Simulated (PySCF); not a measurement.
Excited-state calculation, with input and output: C₄H₅NO

C₄H₅NO, computed with TDA wB97X/def2-SVPD, vertical, gas phase, core orbitals frozen in the response (PySCF 2.14.0).

The geometry comes from this level: GFN2-xTB. It belongs to a series of runs on one base structure; here: wB97X/def2-SVPD; 6 states, TDA; aux def2-universal-jkfit.

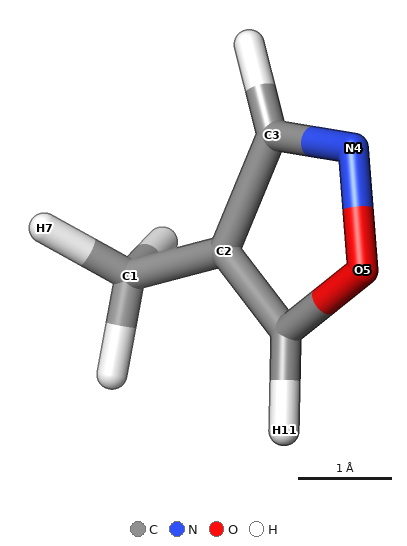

*The structure as given in the input (stick view, seen at a tilt; atoms are numbered from 1 in the order of the input).*

Bond lengths as drawn: C–C 1.37 to 1.49 Å, C–H 1.07 to 1.09 Å, C–N 1.30 Å, C–O 1.34 Å and N–O 1.35 Å.

## Input file
```
{"job": {"kind": "uv", "xc": "wB97X", "basis": "def2-SVPD", "nstates": 6, "ntriplets": 5, "tda": true, "scf": {"aux": "def2-universal-jkfit"}}, "charge": 0, "multiplicity": 1}
C     -1.502862     0.128141    -0.061948
C     -0.026291    -0.020127     0.003771
C      0.964063     0.942618    -0.325291
N      2.162135     0.465740    -0.144775
O      2.025831    -0.800988     0.299773
C      0.723774    -1.094380     0.389597
H     -1.827385     0.951679     0.572490
H     -1.815893     0.346526    -1.082093
H     -1.990751    -0.784969     0.268714
H      0.827720     1.944532    -0.678834
H      0.465085    -2.076101     0.732632
```

The first line tells a small driver script what to run in PySCF; the rest is the geometry in Å.

Run as:
```bash
OMP_NUM_THREADS=1 python <driver script> task.json out
```

## Output
```
final grid: 93896 points
cycle   1  E = -285.0385468168  dE =  1.343e+00  |g| = 4.080e-01  |ddm| = 5.048e+00
cycle   2  E = -285.0579139952  dE = -1.937e-02  |g| = 3.543e-01  |ddm| = 1.269e+00
cycle   3  E = -285.0796463700  dE = -2.173e-02  |g| = 8.719e-02  |ddm| = 5.028e-01
cycle   4  E = -285.0811187471  dE = -1.472e-03  |g| = 2.673e-02  |ddm| = 1.580e-01
cycle   5  E = -285.0812859658  dE = -1.672e-04  |g| = 9.817e-03  |ddm| = 6.806e-02
cycle   6  E = -285.0813124691  dE = -2.650e-05  |g| = 1.841e-03  |ddm| = 2.226e-02
cycle   7  E = -285.0813142132  dE = -1.744e-06  |g| = 1.173e-03  |ddm| = 7.066e-03
cycle   8  E = -285.0813147128  dE = -4.996e-07  |g| = 4.126e-04  |ddm| = 3.463e-03
cycle   9  E = -285.0813147890  dE = -7.621e-08  |g| = 1.769e-04  |ddm| = 1.009e-03
cycle  10  E = -285.0813148027  dE = -1.367e-08  |g| = 4.079e-05  |ddm| = 4.924e-04
cycle  11  E = -285.0813148036  dE = -8.949e-10  |g| = 1.553e-05  |ddm| = 1.655e-04
converged SCF energy = -285.0813148036

Static polarisability (au): isotropic 53.528, principal 38.460 58.880 63.244

Singlet excitations
state   eV       nm        f      main configurations
  1   6.6410    186.7   0.00913   H-2->L 0.94
  2   6.7854    182.7   0.13467   H->L 0.85
  3   7.6477    162.1   0.03436   H-1->L 0.58, H->L+3 0.29
  4   7.6888    161.3   0.00962   H->L+1 0.86
  5   8.5545    144.9   0.00142   H->L+4 0.40, H->L+2 0.25, H->L+6 0.08
  6   8.6870    142.7   0.00295   H->L+2 0.56, H->L+4 0.20, H->L+5 0.11

Triplet excitations (Tamm-Dancoff, eV): 4.3517 5.4220 5.6504 6.5832 7.7464
```

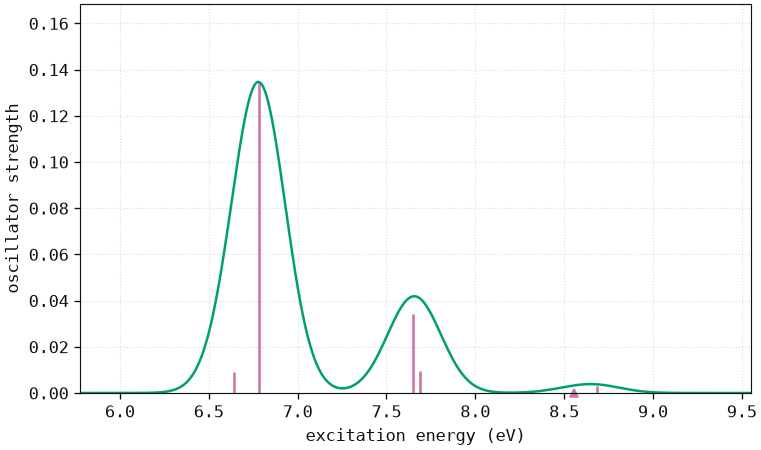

*Computed excitations as sticks (degenerate states added up, dark ones marked on the axis), with a Gaussian envelope of 0.35 eV full width at half maximum, scaled to the tallest.*

Of the 6 states the lowest lies at 6.64 eV (f = 0.009); the strongest line is at 6.79 eV, or 183 nm (f = 0.135).

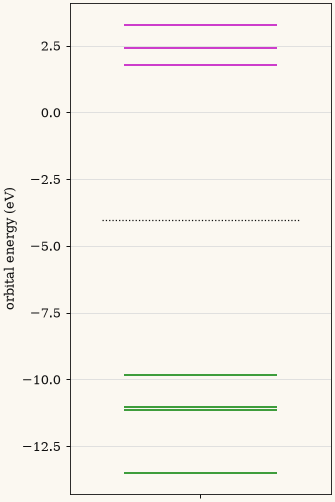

*Orbital energies near the frontier; the dotted line parts filled from empty levels, and levels within 0.02 eV of each other stand side by side.*

Highest filled −9.82 eV, lowest empty 1.78 eV, 11.60 eV apart.

## Summary

| quantity | value |
| --- | --- |
| outcome | converged |
| total energy | −285.081315 hartree |
| HOMO | −9.82 eV |
| LUMO | 1.78 eV |
| dipole moment | 3.47 D |
| mean polarisability | 53.53 a.u. |
| lowest singlet excitation | 6.64 eV |
| hardware | 1 CPU thread, shared host |
| wall time | 16 s |
| peak memory | 0.76 GiB |

## Notes

Settings chosen away from the usual ones: wB97X/def2-SVPD; 6 states, TDA; aux def2-universal-jkfit.

Hardware: one thread of Arm Neoverse V1. The machine was shared with other jobs.
